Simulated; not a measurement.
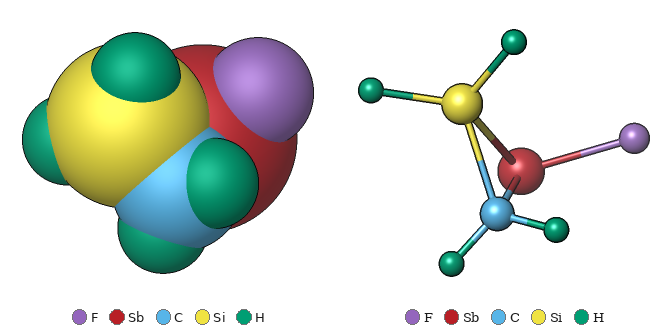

Two views of one molecule.

Describe the molecule.

The molecule is CH4FSbSi. As SMILES it reads `[F][Sb]1[CH2][SiH2]1`. Among its groups: Si–H bond. The point group is C1. Coordination, clear cases only: 1 Sb trigonal pyramidal.

The parts below concern this one geometry. Atoms keep their numbers from picture to picture. Computed geometry: PBE0-D4/def2-TZVP optimisation.

## Geometry

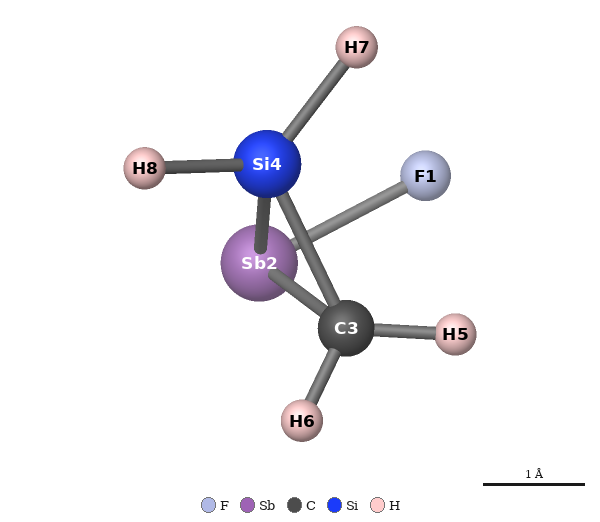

Which atoms are bonded, and how long are the bonds?

```json
{"bond": "F1–Sb2", "length (Å)": "1.936"}
{"bond": "Sb2–C3", "length (Å)": "2.224"}
{"bond": "Sb2–Si4", "length (Å)": "2.532"}
{"bond": "C3–Si4", "length (Å)": "1.846"}
{"bond": "C3–H5", "length (Å)": "1.087"}
{"bond": "C3–H6", "length (Å)": "1.087"}
{"bond": "Si4–H7", "length (Å)": "1.478"}
{"bond": "Si4–H8", "length (Å)": "1.481"}
```

## Levels of theory compared

Program: an electronic-structure code.

At this fixed geometry, give dipole (D) at these levels: B3LYP-D4/def2-TZVPP; PBE-D4/def2-TZVPP; PBE0-D4/def2-TZVP; r2SCAN-D4/def2-TZVPP; ωB97M-V/def2-TZVPP.

```json
{"level": "B3LYP-D4/def2-TZVPP", "dipole (D)": "2.56"}
{"level": "PBE-D4/def2-TZVPP", "dipole (D)": "2.34"}
{"level": "PBE0-D4/def2-TZVP", "dipole (D)": "2.54"}
{"level": "r2SCAN-D4/def2-TZVPP", "dipole (D)": "2.45"}
{"level": "ωB97M-V/def2-TZVPP", "dipole (D)": "2.59"}
```

## Charges

The questions are on Mulliken charges. Level of theory: RKS r2SCAN-D4/def2-TZVPP, core potentials on Sb.

Question: Which atom carries the highest charge (most positive or least negative)?

Answer: Sb2 (0.61 e).

Question: And the lowest?

Answer: F1 (−0.48 e).

List the Mulliken charges.

```
atom  value (e)
  F1      −0.48
 Sb2       0.61
  C3      −0.44
 Si4       0.17
  H5       0.14
  H6       0.12
  H7      −0.05
  H8      −0.06
```

## Thermal motion

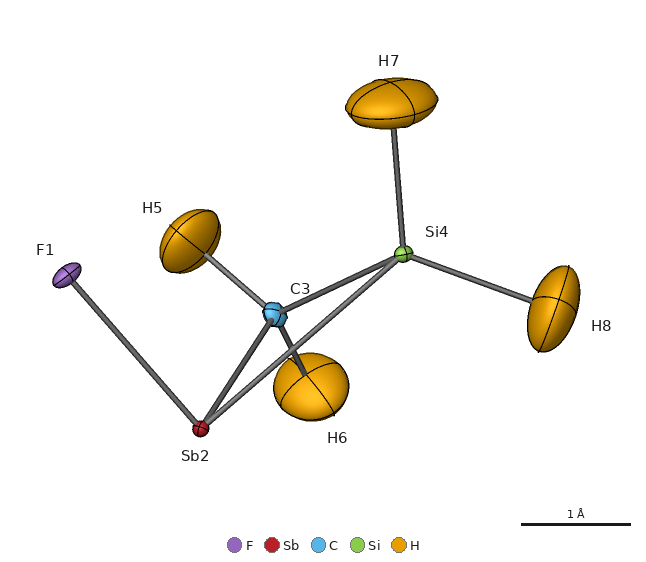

Displacement ellipsoids at the 50 % level, enlarged 1.5 times, from the internal vibrations of the free molecule (harmonic, no overall translation or rotation; no half-axis is drawn under 0.075 Å). Vibrations computed with RKS PBE0-D4/def2-TZVP, core potentials on Sb. Temperature: 0 K (zero-point motion alone).

List U_eq and the three principal root-mean-square amplitudes for each kind of atom.

```tsv
atom	U_eq (Å²)	rms amplitudes (Å)
F1	0.0026	0.036, 0.043, 0.067
Sb2	0.00010	0.007, 0.008, 0.014
C3	0.0024	0.038, 0.051, 0.056
Si4	0.00093	0.018, 0.030, 0.040
H5	0.0197	0.084, 0.147, 0.174
H6	0.0191	0.086, 0.146, 0.170
H7	0.0239	0.089, 0.167, 0.189
H8	0.0232	0.092, 0.166, 0.183
```

Mulliken values depend strongly on the basis set and can even reverse the polarity of a bond.

Wall times with 8 atoms in the input: PBE-D4/def2-TZVPP single point, 1.5 s; r2SCAN-D4/def2-TZVPP single point, 2.4 s; B3LYP-D4/def2-TZVPP single point, 2.7 s; wB97M-V/def2-TZVPP single point, 5.5 s; PBE0-D4/def2-TZVP relaxation, 28 s; PBE0-D4/def2-TZVP vibrational analysis, 72 s. They ran on 4 threads (processor not recorded). This isn't a like-for-like benchmark. The program was a development build.
